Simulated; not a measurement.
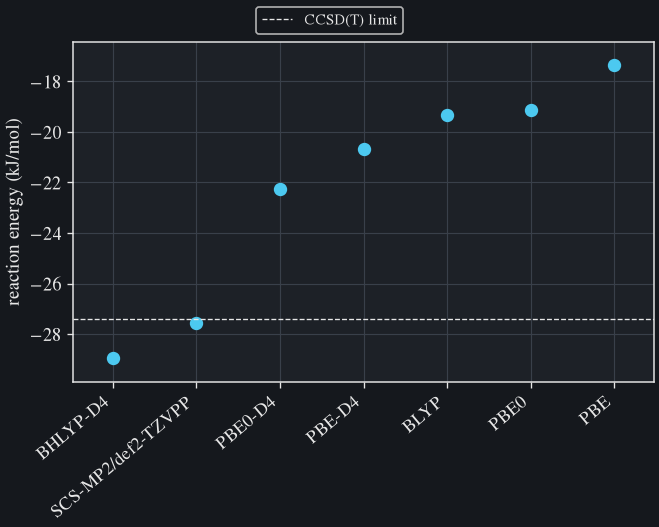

Electronic reaction energy of BNH₄O (NBO) + Si₂H₆O (O[SiH2][SiH3]) → BSi₂H₇O₂ (OBO[SiH2][SiH3]) + NH₃ (N) (SMILES in brackets) at several levels (functionals in def2-TZVPP unless a basis is named), isolated molecules at PBE0-D4 triple-zeta geometries, minima by their frequencies, no zero-point or thermal terms. The line is frozen-core CCSD(T) at the basis limit (MP2 extrapolated from triple and quadruple zeta, plus CCSD(T) less MP2 in a smaller set). No dispersion term is added to BLYP, PBE0 and PBE. The distance of SCS-MP2/def2-TZVPP to the limit includes basis error.

Q: Which level comes closest to the line (CCSD(T) limit), and which misses most?

A: Closest SCS-MP2/def2-TZVPP (−27.6 kJ/mol), against −27.4 kJ/mol; farthest PBE (−17.4 kJ/mol).

Q: What do zero-point energy and temperature add?

A: Zero-point change −1.8 kJ/mol; at 298.15 K and 1 bar the CCSD(T) limit plus thermal terms gives an enthalpy of reaction of −26.7 and a free energy of −22.8 kJ/mol (harmonic PBE0-D4 modes, ideal gas).

Note: one conformer of each flexible molecule.
